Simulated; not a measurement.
# Calculations on CH6AlN

### Relaxation

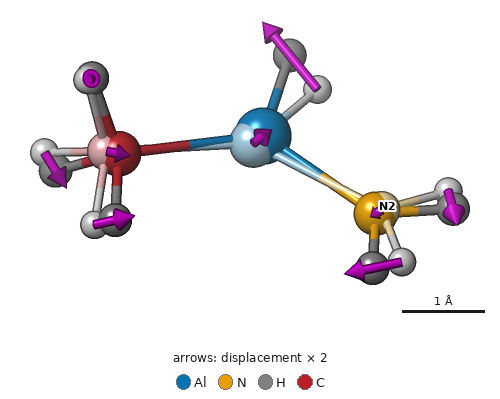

A relaxation of CH6AlN. The starting structure is drawn faded, the final one solid; purple arrows show the displacements, magnified 2 times. The two geometries are superimposed by the best rigid fit.

Style: ball-and-stick. Shown from a free direction.

The run was meant to prepare an end point of a later path (reaction) calculation, from a guessed geometry; whether the relaxed structure still is that end point isn't judged here.

Theory: UKS PBE/def2-SVPD. Settings: collinear spin; force threshold 0.03 eV/Å; at most 50 steps.

> Atoms of which element are displaced furthest, and by how much?

Hydrogen: up to 0.56 Å, against 0.17 Å for aluminium.

> What did the optimiser do to the structure, and how much energy did it gain?

An H atom moves most after the best rigid fit: 0.56 Å. Largest moves by element: H 0.56 Å, Al 0.17 Å, C 0.15 Å, N 0.09 Å. Near-neighbour distances that change, for instance: Al–H 1.530 → 1.598 Å, Al–N 1.859 → 1.798 Å, Al–C 1.956 → 1.964 Å. Among the angles between lasting bonds that change: N–Al–H 88.0° → 115.7°, H–Al–C 140.8° → 124.4°, N–Al–C 131.2° → 119.9°. The energy falls by 9.99 kcal/mol in 11 accepted moves (12 points after the start). Largest force component: 1.3 eV/Å at the start, 0.015 eV/Å at the end. The line search rejected the trial step at point 3 of the run, counted from 0. Cost: 31 s on 4 threads of Arm Neoverse N1, on a shared host, peak memory 0.16 GiB.

### Relaxation

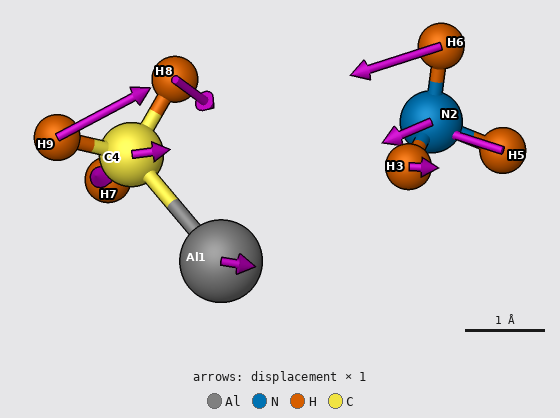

This is a relaxation of CH$_{6}$AlN. The starting structure is drawn; purple arrows show the displacements, at their true length. The two geometries are superimposed by the best rigid fit.

The picture is a ball-and-stick view, seen at a tilt.

The run was meant to prepare an end point of a later path (reaction) calculation, from a guessed geometry; whether the relaxed structure still is that end point isn't judged here.

All numbers below come from UKS PBE/def2-SVPD.

Input file:
```yaml
crystal:
  periodic: [false, false, false]
  atoms:
    - { symbol: Al, position_ang: [-0.531918, 0.235789, -1.571542] }
    - { symbol: "N", position_ang: [-0.665859, -1.664432, 1.015532] }
    - { symbol: H, position_ang: [-1.514453, -1.418741, 0.498953] }
    - { symbol: C, position_ang: [0.814471, 1.537153, -0.84128] }
    - { symbol: H, position_ang: [-0.57377, -2.683007, 0.949862] }
    - { symbol: H, position_ang: [-0.803987, -1.414075, 1.998777] }
    - { symbol: H, position_ang: [1.784988, 1.51187, -1.385675] }
    - { symbol: H, position_ang: [1.035756, 1.304675, 0.223609] }
    - { symbol: H, position_ang: [0.454471, 2.590768, -0.888236] }
magnetization:
  spin_polarized: true
basis:
  gaussian: { orbitals: def2-SVPD }
hamiltonian:
  xc: pbe
relax:
  f_tol: 0.03
  max_steps: 50
```

Launched with:
```bash
dft run input.yaml --threads 4 --pin off --max-ram 5120MiB --backend cpu --events-out ev --progress --plain --runs-dir out
```

Which element moves most?

Answer. Hydrogen: up to 1.38 Å, against 0.72 Å for nitrogen.

What did the optimiser do to the structure, and how much energy did it gain?

Answer. The atom that moves furthest after the best rigid fit is H9 (1.38 Å). By element the largest moves are H 1.38 Å, N 0.72 Å, C 0.51 Å, Al 0.47 Å. Some distances before and after: Al1–N2 3.213 → 2.265 Å, Al1–C4 2.010 → 2.037 Å, C4–H8 1.112 → 1.116 Å. New bonds form, among them: Al1–N2 (3.21 → 2.26 Å). Bond angles that change, for instance: Al1–C4–H8 110.2° → 112.6°. After 22 accepted moves (23 points after the start) the energy has fallen by 40.9 kJ/mol. Largest force component: 0.23 eV/Å at the start, 0.02 eV/Å at the end. The line search rejected the trial step at point 14 of the run, counted from 0. The run took 58 s on 4 threads of Arm Neoverse N1, with other jobs on the host, peak memory 0.17 GiB.

Limits of the set-up: the start holds two separate molecules, 2.8 Å apart at their closest, whose relative position is a soft coordinate and is computed without a dispersion correction.

### Path

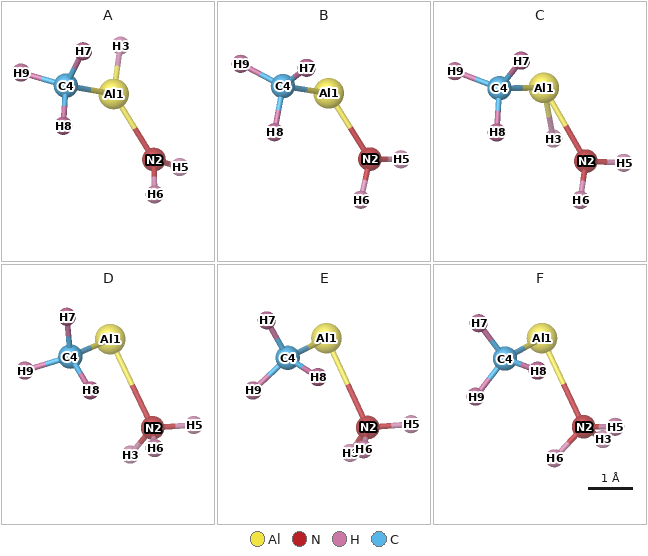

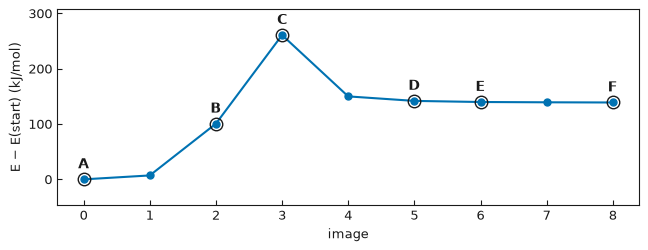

NEB run on CH$_{6}$AlN. Images are numbered from 0 (start) to 8 (end). Frames A to F are images 0, 2, 3, 5, 6, 8. The picture is a ball-and-stick view, seen from a free direction.

All numbers below come from an electronic-structure code, UKS PBE/def2-SVPD. Settings: 7 movable images; climbing image; force threshold 0.05 eV/Å; iteration limit 60; starting path through a guess of the saddle point.

Question: Describe the mechanism and the energy profile.

Answer: A hydrogen atom shifts from one atom to another. Breaking: Al1–H3 (1.60 → 1.73 at the top → 2.84 Å). Forming: N2–H3 (2.88 → 1.45 at the top → 1.03 Å). Forward barrier 260.9 kJ/mol, backward barrier 121.9 kJ/mol, with image 3 at the top; the reaction energy is +139.0 kJ/mol. The band converged in 10 iterations. The largest component of the band force went from 14 to 0.028 eV/Å. The climbing image converged on the top of the path. Its vibrational analysis gives 2 imaginary modes over 30i cm⁻¹, so it isn't confirmed as a transition state.

Cost: 2.9 min on 4 threads of Arm Neoverse N1, with other jobs on the host, peak memory 0.17 GiB.
